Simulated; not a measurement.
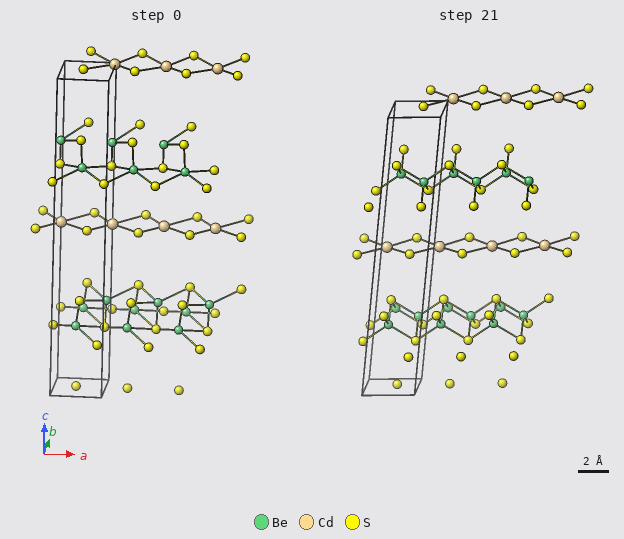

The structure of a crystal of Be₂CdS₃ (a generated structure, set up in P1) (coarse preliminary run) before (left) and after (right) a relaxation, at one scale.

Style: ball-and-stick. Shown: the cell of the calculation, repeated 3 × 1 × 1 with one cell outlined, from a free direction.

All numbers below come from an electronic-structure code, DFT PBE, scalar-relativistic, plane waves, PAW. Set-up: plane-wave cutoff 420 eV; k-point mesh 6 × 6 × 1; occupations gaussian; smearing width 0.2 eV; no spin polarisation; cell and atoms relaxed; force threshold 0.025 eV/Å; at most 60 steps.

What changed between the two?

Answer. The run was cut off at its time limit before the program reported convergence, but its last step already meets the force threshold: the largest component is 0.0098 eV/Å against 0.025 eV/Å. The pressure is within 0.01 GPa of its target. The energy falls by 7.040 eV per cell of the calculation in 19 accepted moves (21 points after the start). The largest force component goes from 5.9 to 0.0098 eV/Å. Pressure: 6.58 GPa at the start and 0.00 GPa at the end. The line search rejected the trial steps at points 11, 15 of the run, counted from 0. The largest move relative to the cell is that of a Be atom, 1.54 Å roughly along [3 −1 1]. Largest moves by element: Be 1.54 Å, S 1.03 Å, Cd 0.69 Å. The drawn cell changes as follows: a 3.510 → 3.600 Å (+2.6 %), b 3.408 → 3.599 Å (+5.6 %), c 22.930 → 20.814 Å (−9.2 %), α 89.2° → 96.0°, β 88.7° → 81.1°, γ 88.2° → 90.0°; the volume changes by −3.3 %. Near-neighbour distances that change, for instance: Be–S 3.953 → 2.150 Å, Be–S 2.437 → 4.191 Å, Be–S 3.848 → 2.151 Å, Be–S 2.507 → 4.189 Å. New near contacts form: Be–S (3.73 → 2.15 Å), Be–S (3.85 → 2.15 Å), Be–S (3.95 → 2.15 Å). Near contacts open: Be–S (2.44 → 4.19 Å). Among the angles between lasting bonds that change: S–Be–S 86.8° → 113.7°, Be–S–Be 86.8° → 113.7°, Be–S–Be 89.1° → 113.8°. The space group stays P1 (No. 1). The run took 7.3 min on 1 thread of Intel(R) Xeon(R) Platinum 8488C (Sapphire Rapids) (shared host), peak memory 0.64 GiB.
